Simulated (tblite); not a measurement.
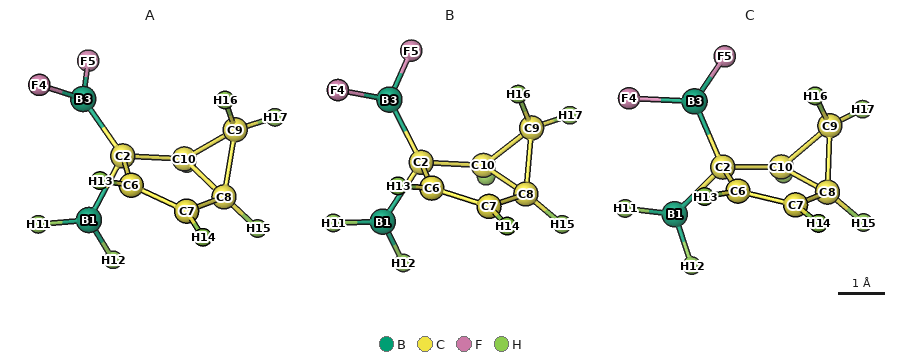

3 geometries from one relaxation of C₆H₈B₂F₂, in shuffled order. The picture is a ball-and-stick view, seen at a tilt.

The calculation used tblite, GFN2-xTB geometry optimisation, gas phase. 

Order the frames from highest to lowest energy.

Answer. C, B, A. They are steps 0, 28, 76, at +40.3 kcal/mol, +1.99 kcal/mol relative to the last. Over 76 geometry steps the energy falls by 40.3 kcal/mol. An F atom moves most after the best rigid fit: 0.95 Å. By element the largest moves are F 0.95 Å, H 0.57 Å, B 0.55 Å, C 0.29 Å. Some distances before and after: B–C 2.457 → 1.849 Å, B–F 1.470 → 1.325 Å, C–C 1.474 → 1.523 Å, B–C 1.583 → 1.540 Å. Among the angles between lasting bonds that change: B–C–C 105.4° → 72.7°, B–C–C 110.7° → 120.8°, C–B–F 115.4° → 123.0°. Among other motions, torsion angles change about C–C by about 20°.
